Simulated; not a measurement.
# How the conductance of Rh/BeO/Rh changes with thickness, part 6 of 6

How fast does the current through Rh/BeO/Rh fall with each added layer? Both electrodes are Rh fcc(111); the barrier is BeO wurtzite(0001) (whole bilayers). In the first transport cell, after relaxation, the nearest pair of electrode and barrier is Rh–O at 2.14 Å, along the normal, at the lower face and Rh–Be at 2.49 Å, along the normal, at the upper one. All share a net of side 2.709 Å, which strains the lower electrode by +0.0 % and the barrier by +0.0 %, against typed lattice constants near PBE's. The first steps treat the bulk electrodes alone.

PBE DFT, plane waves, PAW files (the session's first sound run).

So far. Step 7 (Conductance, atomic planes in the barrier 12, gap …): G = 1.5e9 S/m² (1/G = 665 Ω µm²), 0.011 times the step before of this kind. Apart from band edges and resonances, the largest error estimate is 34 %, from the mesh across the current. For edges and narrow resonances that could lie between the energies solved the program puts 41 %, while dropping every other energy moves G by 0.4 %.

### Step 10. A check of the settings, 24 atoms: output.transmission.kmesh = [27, 27] (continued)

Level of this step: PBE DFT, plane waves, PAW files; ballistic transmission by layer matching between semi-infinite leads; changed: output.transmission.kmesh = [27, 27].

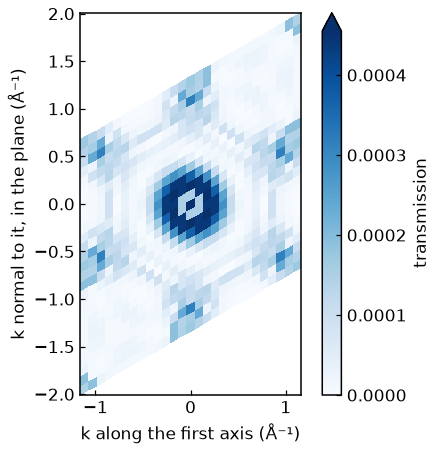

Transmission over k1 and k2. At 0.0000 eV from the Fermi level.

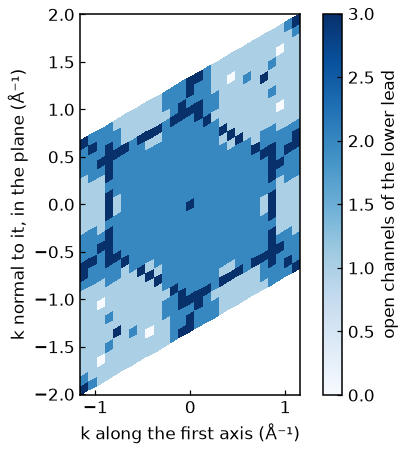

Open channels of the lower lead over k1 and k2. At 0.0000 eV from the Fermi level.

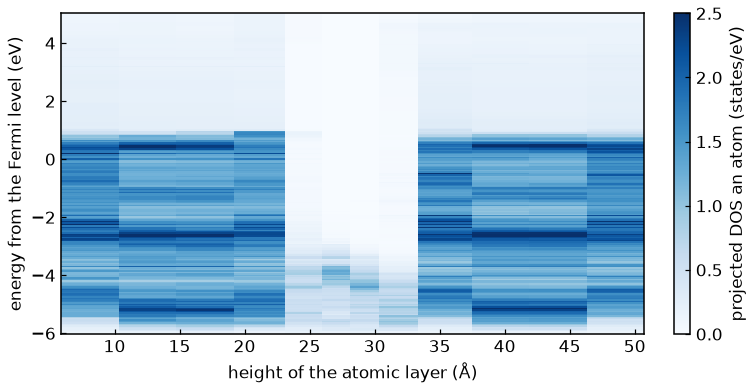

Projected DOS an atom over height of the atomic layer and energy from the Fermi level. Layers: Rh Rh Rh Rh Rh Rh Rh Rh O Be O Be O Be O Be Rh Rh Rh Rh Rh Rh Rh Rh; projections on atoms miss part of the total, and the computed bands can run out at the top of the range; a column is the mean of 2 neighbouring layers, the last of those left over.

The transmission at the Fermi level, both spins, is 1.7e-4 against 2.3e-4 in the twin: a change of -26 %.

### Step 11. The same cell, other settings, 20 atoms

This step: PBE DFT, plane waves, PAW files; ballistic transmission by layer matching between semi-infinite leads; changed: output.transmission.leads = [[0, 23]].

System of this step: Rh/BeO/Rh. The cell holds 20 atoms: 16 Rh, 2 O and 2 Be. Cell: a = 2.709 Å, b = 2.709 Å, c = 52.241 Å, α = 90.0°, β = 90.0°, γ = 120.0°. Regions: left electrode, 8 atoms (8 Rh); barrier, 4 atoms (2 O and 2 Be); right electrode, 8 atoms (8 Rh). Vacuum lies along c.

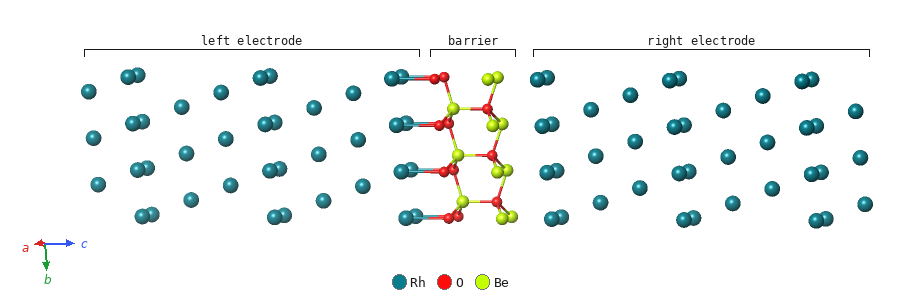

The cell of this step (rhodium blue, oxygen red, beryllium green). Bonds to atoms that aren't drawn are left out. 1×3×1 cells are drawn. Some periodic images of atoms are drawn too.

This run repeats an earlier one, its twin (the conductance run, 4 atomic planes between the electrodes), with one setting changed (output.transmission.leads; files written aside). The setting was drawn as a possible misstep, on purpose. Where the input is shown as a difference, that is against the step before, not the twin.

Input file input.yaml:

```yaml
crystal:
  lattice:
    - [2.709, 0.0, 0.0]
    - [-1.3545, 2.3460628189, 0.0]
    - [0.0, 0.0, 52.2406328234]
  atoms:
    - { symbol: Rh, position: [0.66666667, 0.33333333, 0.133995314] }
    - { symbol: Rh, position: [0.0, 0.0, 0.1763555218] }
    - { symbol: Rh, position: [0.33333333, 0.66666667, 0.2187157295] }
    - { symbol: Rh, position: [0.66666667, 0.33333333, 0.2610759373] }
    - { symbol: Rh, position: [0.0, 0.0, 0.303436145] }
    - { symbol: Rh, position: [0.33333333, 0.66666667, 0.3457963528] }
    - { symbol: Rh, position: [0.66666667, 0.33333333, 0.3881565605] }
    - { symbol: Rh, position: [0.0, 0.0, 0.4296343571] }
    - { symbol: O, position: [0.0, 0.0, 0.4706627403] }
    - { symbol: Be, position: [0.33333333, 0.66666667, 0.4795905251] }
    - { symbol: O, position: [0.33333333, 0.66666667, 0.5122940115] }
    - { symbol: Be, position: [0.0, 0.0, 0.5219836559] }
    - { symbol: Rh, position: [0.0, 0.0, 0.5696065288] }
    - { symbol: Rh, position: [0.33333333, 0.66666667, 0.6118434395] }
    - { symbol: Rh, position: [0.66666667, 0.33333333, 0.6542036472] }
    - { symbol: Rh, position: [0.0, 0.0, 0.696563855] }
    - { symbol: Rh, position: [0.33333333, 0.66666667, 0.7389240627] }
    - { symbol: Rh, position: [0.66666667, 0.33333333, 0.7812842705] }
    - { symbol: Rh, position: [0.0, 0.0, 0.8236444782] }
    - { symbol: Rh, position: [0.33333333, 0.66666667, 0.866004686] }
kpoints:
  mp_grid: { grid: [12, 12, 1] }
scf:
  occupations: { method: fermi_dirac, width: 0.1 }
  max_iter: 150
hamiltonian:
  xc: pbe
output:
  transmission:
    kmesh: [36, 36]
    e_range: [-0.26, 0.27]
    de: 0.0375
    leads: [[0, 23]]
```

Command:

```bash
dft run input.yaml --threads 4 --pin off --max-ram 10240MiB --backend cpu --events-out ev --progress --plain --runs-dir out
```

Numbers of over 12 decimals in the logs are rounded to 6 here.

Log:

```text
Error: inconsistent input (output.transmission.leads, crystal): the lead [0, 23] names a site that the cell does not have: it has 20, counted from 0.
List the leads and leave barriers out. Name each by two sites of one ion a step apart, counted from 0. A search, which can't tell a lead from a barrier or a film with its gap, finds:
  [2, 3]  Rh1, period 2.2129 Å from a height of 11.84 Å
  [15, 16]  Rh1, period 2.2129 Å from a height of 35.99 Å
```

Wall time 0.04 s (4 threads of Arm Neoverse V1, shared host); peak memory 0.078 GiB.

The program refused the input before any cycle.

The program's message: “Error: inconsistent input (output.transmission.leads, crystal): the lead [0, 23] names a site that the cell does not have: it has 20, counted from 0.”

The change that led to it: output.transmission.leads = [[0, 23]].

### Step 12. Results

```
1/G at 7.31 Å gap : 0.0495 Ω um²
1/G at 16.1 Å gap : 665 Ω um²
decay constant β  : 1.08 Å⁻¹
```

**Reading.** A fit of ln G against d gives β = 1.1 Å⁻¹, and step by step the slopes are 1.12 and 1.03 Å⁻¹. They agree within a fifth, so G falls as one exponential, by a factor of ten every 2.1 Å. At the Fermi level the layers of the barrier in the wide-window run (8 planes) hold from 9.5e-5 to 0.12 states an eV and atom. A semilocal functional narrows gaps, which tends to make the decay too slow. For band edges and narrow resonances between the energies solved the program's estimate reaches 92 %, so such features can't be ruled out. The program's largest other error estimate on these conductances is 83 %, from the leads' potential steps, in the run that gave 1.4e11 S/m². No spin-orbit coupling, phonons, disorder or image charges enter; the interfaces are ordered, one cell wide and lattice-matched by strain. Semilocal gaps are too small, which can bring a band edge of the barrier nearer to the Fermi level than it is.

[Logs are printed without paths, hosts, clocks, repeated set-up lines and the standing remarks that a program may print on its own settings, such as how far it seeks lower states.]

[Hosts, paths, dates, database ids (printed as entryN), source tags and the programs' standing remarks are cut or masked in the printed files.]
